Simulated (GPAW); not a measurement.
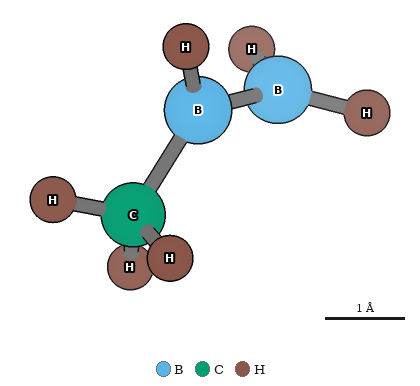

Figure 1. The structure (ball-and-stick view, seen at a tilt). Bond lengths as drawn: B–B 1.62 Å, B–C 1.58 Å, B–H 1.17 to 1.18 Å and C–H 1.09 Å.

## Run report: CH6B2, excited-state calculation

The run: excited-state calculation of CH6B2, SMILES BBC. Method and program: TDDFT (AM05)/dzp, RKS, scalar-relativistic datasets (GPAW 26.7.0).

The geometry comes from this level: GFN2-xTB.

### Input file (calc.py)
```python
from ase.io import read
from ase.units import Hartree
from gpaw import GPAW, setup_paths
from gpaw.atom.configurations import parameters
from gpaw.atom.generator import Generator
from gpaw.lrtddft import LrTDDFT

# Set up the molecule
atoms = read('molecule.sdf')
atoms.center(vacuum=3.0)

# PAW datasets for this functional
for symbol in ['B', 'C', 'H']:
    Generator(symbol, xcname='AM05', scalarrel=True, nofiles=True, txt=None).run(**parameters[symbol])
setup_paths.insert(0, '.')

# GPAW settings
calc = GPAW(mode='lcao',
            basis='dzp',
            h=0.2,
            xc='AM05',
            nbands='nao',
            maxiter=100,
            symmetry='off',
            legacy_gpaw=True,
            txt='-')
atoms.calc = calc
atoms.get_potential_energy()

# Casida equation
lr = LrTDDFT(calc, restrict={'jend': 11, 'istart': 2}, txt='lr.txt')
lr.diagonalize()
energies = [x.get_energy() * Hartree for x in lr][:4]
strengths = [x.get_oscillator_strength()[0] for x in lr][:4]
for n, (e, f) in enumerate(zip(energies, strengths), 1):
    print(f'{n:3d} {e:8.3f} eV  f = {f:.4f}')
lr.analyse(range(4))
```

### File molecule.sdf
```

     RDKit          3D

  9  8  0  0  0  0  0  0  0  0999 V2000
   -0.6603    0.7934   -1.2170 B   0  0  0  0  0  0  0  0  0  0  0  0
    0.3144    0.4940    0.0464 B   0  0  0  0  0  0  0  0  0  0  0  0
    0.2965   -0.8430    0.8959 C   0  0  0  0  0  0  0  0  0  0  0  0
   -0.3839    0.4923   -2.3177 H   0  0  0  0  0  0  0  0  0  0  0  0
   -1.6900    1.3477   -1.1107 H   0  0  0  0  0  0  0  0  0  0  0  0
    1.1320    1.2743    0.3857 H   0  0  0  0  0  0  0  0  0  0  0  0
   -0.5742   -1.4752    0.7384 H   0  0  0  0  0  0  0  0  0  0  0  0
    1.1740   -1.4273    0.6148 H   0  0  0  0  0  0  0  0  0  0  0  0
    0.3914   -0.6562    1.9642 H   0  0  0  0  0  0  0  0  0  0  0  0
  2  1  1  0
  3  2  1  0
  4  1  1  0
  5  1  1  0
  6  2  1  0
  7  3  1  0
  8  3  1  0
  9  3  1  0
M  END
$$$$
```

Hardware: 1 thread of AMD EPYC (Zen 5), 64 GiB of memory available, shared host.

Run as:
```bash
python calc.py
```

### Output
```
___ ___ ___ _ _ _
 |   |   |_  | | | |
 | | | | | . | | | |
 |__ |  _|___|_____|  26.7.0
 |___|_|

units:  Angstrom and eV
cores:  1
OpenMP: False

Versions:
  Python: 3.12.14
  ASE:    3.29.0
  Numpy:  2.5.5
  Scipy:  1.18.1
  Libxc:  7.0.0

        _gpaw.cpython-312-x86_64-linux-gnu.so

Input parameters:
  basis: dzp
  h: 0.2
  maxiter: 100
  mode: lcao
  nbands: nao
  symmetry: off
  xc: AM05

System changes: positions, numbers, cell, pbc, initial_charges, initial_magmoms

Initialize ...

species:
  B:
    name:    Boron
    Z:       5.0
    valence: 3
    core:    2
    charge:  0.0  # [|e|]
    file:    B.AM05
    compensation charges:
      type: gauss
      rc: 0.20  # [Å]
      lmax: 2
    cutoffs:
      filter: 1.14  # [Å]
      core: 1.42  # [Å]
    projectors
    | kind |    occ | energy [eV] | rcut [Å] |
    |------|--------|-------------|----------|
    |   2s |  2.000 |      -9.331 |    0.635 |
    |   2p |  1.000 |      -3.537 |    0.635 |
    |    s |        |      17.880 |    0.635 |
    |    p |        |      23.674 |    0.635 |
    |    d |        |       0.000 |    0.635 |

    LCAO basis set for B:
      Name: dzp
      File: B.dzp.basis.gz
      Number of radial functions: 5
      Number of spherical harmonics: 13
        l=0, rc=6.6719 Bohr: 2s-sz confined orbital
        l=1, rc=8.2188 Bohr: 2p-sz confined orbital
        l=0, rc=3.7500 Bohr: 2s-dz split-valence wave
        l=1, rc=4.6094 Bohr: 2p-dz split-valence wave
        l=2, rc=8.2188 Bohr: d-type Gaussian polarization
      Number of RI-basis functions 0

  C:
    name:    Carbon
    Z:       6.0
    valence: 4
    core:    2
    charge:  0.0  # [|e|]
    file:    C.AM05
    compensation charges:
      type: gauss
      rc: 0.20  # [Å]
      lmax: 2
    cutoffs:
      filter: 1.14  # [Å]
      core: 1.14  # [Å]
    projectors
    | kind |    occ | energy [eV] | rcut [Å] |
    |------|--------|-------------|----------|
    |   2s |  2.000 |     -13.603 |    0.635 |
    |   2p |  2.000 |      -5.213 |    0.635 |
    |    s |        |      13.608 |    0.635 |
    |    p |        |      21.998 |    0.635 |
    |    d |        |       0.000 |    0.635 |

    LCAO basis set for C:
      Name: dzp
      File: C.dzp.basis.gz
      Number of radial functions: 5
      Number of spherical harmonics: 13
        l=0, rc=5.5469 Bohr: 2s-sz confined orbital
        l=1, rc=6.6719 Bohr: 2p-sz confined orbital
        l=0, rc=3.0312 Bohr: 2s-dz split-valence wave
        l=1, rc=3.7500 Bohr: 2p-dz split-valence wave
        l=2, rc=6.6719 Bohr: d-type Gaussian polarization
      Number of RI-basis functions 0

  H:
    name:    Hydrogen
    Z:       1.0
    valence: 1
    core:    0
    charge:  0.0  # [|e|]
    file:    H.AM05
    compensation charges:
      type: gauss
      rc: 0.15  # [Å]
      lmax: 2
    cutoffs:
      filter: 0.85  # [Å]
      core: 0.53  # [Å]
    projectors
    | kind |    occ | energy [eV] | rcut [Å] |
    |------|--------|-------------|----------|
    |   1s |  1.000 |      -6.332 |    0.476 |
    |    s |        |      20.879 |    0.476 |
    |    p |        |       0.000 |    0.476 |

    LCAO basis set for H:
      Name: dzp
      File: H.dzp.basis.gz
      Number of radial functions: 3
      Number of spherical harmonics: 5
        l=0, rc=6.4219 Bohr: 1s-sz confined orbital
        l=0, rc=3.6094 Bohr: 1s-dz split-valence wave
        l=1, rc=6.4219 Bohr: p-type Gaussian polarization
      Number of RI-basis functions 0

Reference energy: -2422.786598  # eV

Spin-paired calculation

Convergence criteria:
 Maximum [total energy] change in last 3 cyles: 0.0005 eV / valence electron
 Maximum integral of absolute [dens]ity change: 0.0001 electrons / valence electron
 Maximum integral of absolute [eigenst]ate change: 4e-08 eV^2 / valence electron
 Maximum number of scf [iter]ations: 100
 (Square brackets indicate name in SCF output, whereas a 'c' in
 the SCF output indicates the quantity has converged.)

Symmetries present (total): 1

  ( 1  0  0)
  ( 0  1  0)
  ( 0  0  1)

1 k-point (Gamma)
1 k-point in the irreducible part of the Brillouin zone
       k-points in crystal coordinates                weights
   0:     0.00000000    0.00000000    0.00000000          1/1

Wave functions: LCAO
  Diagonalizer: Serial LAPACK
  Atomic Correction: dense with blas
  Data-type: float

Occupation numbers: # Zero width

Eigensolver
   LCAO using direct dense diagonalizer

Densities:
  Coarse grid: 44*44*52 grid
  Fine grid: 88*88*104 grid
  Total Charge: 0.000000

Density mixing:
  Method: separate
  Backend: msr1
  Linear mixing parameter: 0.05
  old densities: 10
  Width of damping distribution: 1.1
  Damping of long wavelength oscillations: 1  # (no daming)

Hamiltonian:
  XC and Coulomb potentials evaluated on a 88*88*104 grid
  Using the AM05 Exchange-Correlation functional
  Interpolation: tri-quintic (5. degree polynomial)
  Poisson solver: FastPoissonSolver using
    Stencil: 6*3+1=19 point O(h^6) finite-difference Laplacian
    FFT axes: []
    FST axes: [np.int64(0), np.int64(1), np.int64(2)]

XC parameters: AM05 with 2 nearest neighbor stencil

Memory estimate:
  Process memory now: 195.51 MiB
  Calculator: 61.54 MiB
    Density: 36.97 MiB
      Arrays: 19.28 MiB
      Localized functions: 3.30 MiB
      Mixer: 14.39 MiB
    Hamiltonian: 12.87 MiB
      Arrays: 12.62 MiB
      XC: 0.00 MiB
      Poisson: 0.00 MiB
      vbar: 0.26 MiB
    Wavefunctions: 11.70 MiB
      C [qnM]: 0.04 MiB
      S, T [2 x qmm]: 0.07 MiB
      P [aqMi]: 0.00 MiB
      BasisFunctions: 11.59 MiB
      Eigensolver: 0.00 MiB

Total number of cores used: 1

Number of atoms: 9
Number of atomic orbitals: 69
Number of bands in calculation: 69
Number of valence electrons: 16
Bands to converge: occupied

... initialized

Initializing position-dependent things.

Density initialized from atomic densities
      .---------------------.
     /|                     |
    / |                     |
   /  |                     |
  /   |                     |
 *    |                     |
 |    |                     |
 |    |         H           |
 |    |        CB  H        |
 |    |     HH   H          |
 |    |       B             |
 |    |        H            |
 |    |                     |
 |    .---------------------.
 |   /                     /
 |  /                     /
 | /                     /
 |/                     /
 *---------------------*

Atomic positions and initial magnetic moments

Positions:
   0 B      4.029700    5.268600    4.100700    ( 0.0000,  0.0000,  0.0000)
   1 B      5.004400    4.969200    5.364100    ( 0.0000,  0.0000,  0.0000)
   2 C      4.986500    3.632200    6.213600    ( 0.0000,  0.0000,  0.0000)
   3 H      4.306100    4.967500    3.000000    ( 0.0000,  0.0000,  0.0000)
   4 H      3.000000    5.822900    4.207000    ( 0.0000,  0.0000,  0.0000)
   5 H      5.822000    5.749500    5.703400    ( 0.0000,  0.0000,  0.0000)
   6 H      4.115800    3.000000    6.056100    ( 0.0000,  0.0000,  0.0000)
   7 H      5.864000    3.047900    5.932500    ( 0.0000,  0.0000,  0.0000)
   8 H      5.081400    3.819000    7.281900    ( 0.0000,  0.0000,  0.0000)

Unit cell:
           periodic     x           y           z      points  spacing
  1. axis:    no     8.864000    0.000000    0.000000    44     0.2015
  2. axis:    no     0.000000    8.822900    0.000000    44     0.2005
  3. axis:    no     0.000000    0.000000   10.281900    52     0.1977

  Lengths:   8.864000   8.822900  10.281900
  Angles:   90.000000  90.000000  90.000000

Effective grid spacing dv^(1/3) = 0.1999

iter:   1 00:00:01   -43.510731        c
iter:   2 00:00:01   -43.049665        c -0.57
iter:   3 00:00:02   -40.670825        c -0.60
iter:   4 00:00:02   -40.643091        c -1.39
iter:   5 00:00:02   -40.642996        c -1.97
iter:   6 00:00:03   -40.642891c       c -2.37
iter:   7 00:00:03   -40.642864c       c -2.95
iter:   8 00:00:03   -40.642861c       c -3.67
iter:   9 00:00:04   -40.642861c       c -4.05c

Converged after 9 iterations.

Dipole moment: (0.032798, -0.129221, 0.093649) |e|*Ang

Energy contributions relative to reference atoms: (reference = -2422.786598)

Kinetic:        +41.066028
Potential:      -43.309381
External:        +0.000000
XC:             -38.531369
Entropy (-ST):   +0.000000
Local:           +0.131860
SIC:             +0.000000
--------------------------
Free energy:    -40.642861
Extrapolated:   -40.642861

 Band  Eigenvalues  Occupancy
    0    -17.19575    2.00000
    1    -12.71074    2.00000
    2    -10.75486    2.00000
    3     -9.72004    2.00000
    4     -9.66000    2.00000
    5     -8.14710    2.00000
    6     -7.81071    2.00000
    7     -6.63317    2.00000
    8     -2.40295    0.00000
    9     -1.88023    0.00000
   10      2.70540    0.00000
   11      3.73707    0.00000
   12      3.81713    0.00000
   13      4.12425    0.00000
   14      4.81968    0.00000
   15      5.57704    0.00000
   16      5.64089    0.00000
   17      6.56010    0.00000
   18      7.08929    0.00000
   19      8.04160    0.00000
   20      8.42857    0.00000
   21      8.70737    0.00000
   22      9.33182    0.00000
   23      9.60584    0.00000
   24     10.02524    0.00000
   25     10.25051    0.00000
   26     12.61941    0.00000
   27     14.91986    0.00000
   28     15.26142    0.00000
   29     15.37884    0.00000
   30     15.53112    0.00000
   31     15.97083    0.00000
   32     16.85273    0.00000
   33     17.39857    0.00000
   34     17.92249    0.00000
   35     18.09393    0.00000
   36     19.86420    0.00000
   37     22.31295    0.00000
   38     23.26794    0.00000
   39     23.62889    0.00000
   40     25.15338    0.00000
   41     25.91510    0.00000
   42     27.35896    0.00000
   43     27.74686    0.00000
   44     28.27570    0.00000
   45     28.60844    0.00000
   46     30.95814    0.00000
   47     31.28768    0.00000
   48     31.67275    0.00000
   49     32.08582    0.00000
   50     34.74213    0.00000
   51     35.02440    0.00000
   52     35.72636    0.00000
   53     37.36621    0.00000
   54     38.51562    0.00000
   55     40.02402    0.00000
   56     40.72189    0.00000
   57     42.15770    0.00000
   58     43.91621    0.00000
   59     44.44517    0.00000
   60     46.46055    0.00000
   61     47.10460    0.00000
   62     48.23871    0.00000
   63     50.86467    0.00000
   64     51.53133    0.00000
   65     52.82603    0.00000
   66     54.93963    0.00000
   67     56.07465    0.00000
   68     57.87800    0.00000

Fermi level: -4.51806

Gap: 4.230 eV
Transition (v -> c):
  (s=0, k=0, n=7, [0.00, 0.00, 0.00]) -> (s=0, k=0, n=8, [0.00, 0.00, 0.00])
No difference between direct/indirect transitions
Initializing position-dependent things.

      .---------------------.
     /|                     |
    / |                     |
   /  |                     |
  /   |                     |
 *    |                     |
 |    |                     |
 |    |         H           |
 |    |        CB  H        |
 |    |     HH   H          |
 |    |       B             |
 |    |        H            |
 |    |                     |
 |    .---------------------.
 |   /                     /
 |  /                     /
 | /                     /
 |/                     /
 *---------------------*

Atomic positions and initial magnetic moments

Positions:
   0 B      4.029700    5.268600    4.100700    ( 0.0000,  0.0000,  0.0000)
   1 B      5.004400    4.969200    5.364100    ( 0.0000,  0.0000,  0.0000)
   2 C      4.986500    3.632200    6.213600    ( 0.0000,  0.0000,  0.0000)
   3 H      4.306100    4.967500    3.000000    ( 0.0000,  0.0000,  0.0000)
   4 H      3.000000    5.822900    4.207000    ( 0.0000,  0.0000,  0.0000)
   5 H      5.822000    5.749500    5.703400    ( 0.0000,  0.0000,  0.0000)
   6 H      4.115800    3.000000    6.056100    ( 0.0000,  0.0000,  0.0000)
   7 H      5.864000    3.047900    5.932500    ( 0.0000,  0.0000,  0.0000)
   8 H      5.081400    3.819000    7.281900    ( 0.0000,  0.0000,  0.0000)

Unit cell:
           periodic     x           y           z      points  spacing
  1. axis:    no     8.864000    0.000000    0.000000    44     0.2015
  2. axis:    no     0.000000    8.822900    0.000000    44     0.2005
  3. axis:    no     0.000000    0.000000   10.281900    52     0.1977

  Lengths:   8.864000   8.822900  10.281900
  Angles:   90.000000  90.000000  90.000000

Effective grid spacing dv^(1/3) = 0.1999

iter:   1 00:00:04   -40.642861        c      c
iter:   2 00:00:04   -40.642861        c      c
iter:   3 00:00:04   -40.642861c       c      c

Converged after 3 iterations.

Dipole moment: (0.032798, -0.129221, 0.093649) |e|*Ang

Energy contributions relative to reference atoms: (reference = -2422.786598)

Kinetic:        +41.066028
Potential:      -43.309381
External:        +0.000000
XC:             -38.531369
Entropy (-ST):   +0.000000
Local:           +0.131860
SIC:             +0.000000
--------------------------
Free energy:    -40.642861
Extrapolated:   -40.642861

 Band  Eigenvalues  Occupancy
    0    -17.19575    2.00000
    1    -12.71074    2.00000
    2    -10.75486    2.00000
    3     -9.72004    2.00000
    4     -9.66000    2.00000
    5     -8.14710    2.00000
    6     -7.81071    2.00000
    7     -6.63317    2.00000
    8     -2.40295    0.00000
    9     -1.88023    0.00000
   10      2.70540    0.00000
   11      3.73707    0.00000
   12      3.81713    0.00000
   13      4.12425    0.00000
   14      4.81968    0.00000
   15      5.57704    0.00000
   16      5.64089    0.00000
   17      6.56010    0.00000
   18      7.08929    0.00000
   19      8.04160    0.00000
   20      8.42857    0.00000
   21      8.70737    0.00000
   22      9.33182    0.00000
   23      9.60584    0.00000
   24     10.02524    0.00000
   25     10.25051    0.00000
   26     12.61941    0.00000
   27     14.91986    0.00000
   28     15.26142    0.00000
   29     15.37884    0.00000
   30     15.53112    0.00000
   31     15.97083    0.00000
   32     16.85273    0.00000
   33     17.39857    0.00000
   34     17.92249    0.00000
   35     18.09393    0.00000
   36     19.86420    0.00000
   37     22.31295    0.00000
   38     23.26794    0.00000
   39     23.62889    0.00000
   40     25.15338    0.00000
   41     25.91510    0.00000
   42     27.35896    0.00000
   43     27.74686    0.00000
   44     28.27570    0.00000
   45     28.60844    0.00000
   46     30.95814    0.00000
   47     31.28768    0.00000
   48     31.67275    0.00000
   49     32.08582    0.00000
   50     34.74213    0.00000
   51     35.02440    0.00000
   52     35.72636    0.00000
   53     37.36621    0.00000
   54     38.51562    0.00000
   55     40.02402    0.00000
   56     40.72189    0.00000
   57     42.15770    0.00000
   58     43.91621    0.00000
   59     44.44517    0.00000
   60     46.46055    0.00000
   61     47.10460    0.00000
   62     48.23871    0.00000
   63     50.86467    0.00000
   64     51.53133    0.00000
   65     52.82603    0.00000
   66     54.93963    0.00000
   67     56.07465    0.00000
   68     57.87800    0.00000

Fermi level: -4.51806

Gap: 4.230 eV
Transition (v -> c):
  (s=0, k=0, n=7, [0.00, 0.00, 0.00]) -> (s=0, k=0, n=8, [0.00, 0.00, 0.00])
No difference between direct/indirect transitions
  1    4.674 eV  f = 0.0128
  2    5.181 eV  f = 0.0060
  3    6.000 eV  f = 0.0002
  4    6.046 eV  f = 0.0451
0: E=4.674 eV, f=0.012841, (0.010778,0.027204,0.00054195)
  7->8 u 0.994
  rest=0.00611
1: E=5.181 eV, f=0.0060413, (0.011384,0.0020519,0.004688)
  7->9 u 0.992
  rest=0.00775
2: E=6.000 eV, f=0.00015298, (1.0398e-05,6.1657e-05,0.00038687)
  5->8 u 0.889
  6->9 u 0.106
  rest=0.00519
3: E=6.046 eV, f=0.045095, (0.028898,0.019971,0.086416)
  4->8 u 0.021
  5->9 u 0.0625
  6->8 u 0.902
  rest=0.0146
```

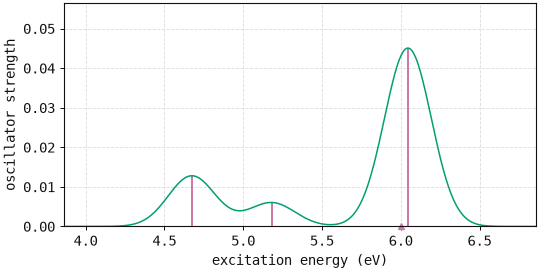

Figure 2. Computed excitations as sticks (degenerate states added up, dark ones marked on the axis), with a Gaussian envelope of 0.35 eV full width at half maximum, scaled to the tallest. Of the 4 states the lowest lies at 4.67 eV (f = 0.013); the strongest line is at 6.05 eV, or 205 nm (f = 0.045).

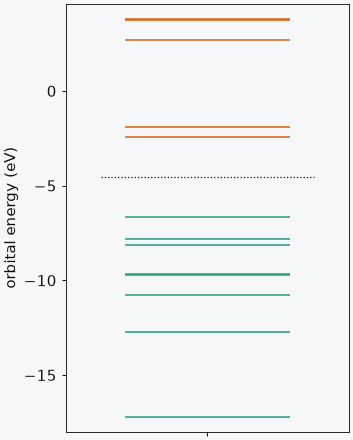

Figure 3. Orbital energies near the frontier; the dotted line parts filled from empty levels, and levels within 0.02 eV of each other stand side by side. Highest filled −6.63 eV, lowest empty −2.40 eV, 4.23 eV apart.

### Results in brief

- outcome: converged
- energy relative to the program's reference atoms: −40.6429 eV
- basis functions: 69
- HOMO: −6.63 eV
- LUMO: −2.40 eV
- dipole moment: 0.78 D
- lowest excitation: 4.67 eV
- wall time: 34 s
- peak memory: 0.29 GiB

### Notes

The record of the run, not the program, notes: datasets made with stock radii, not tested.
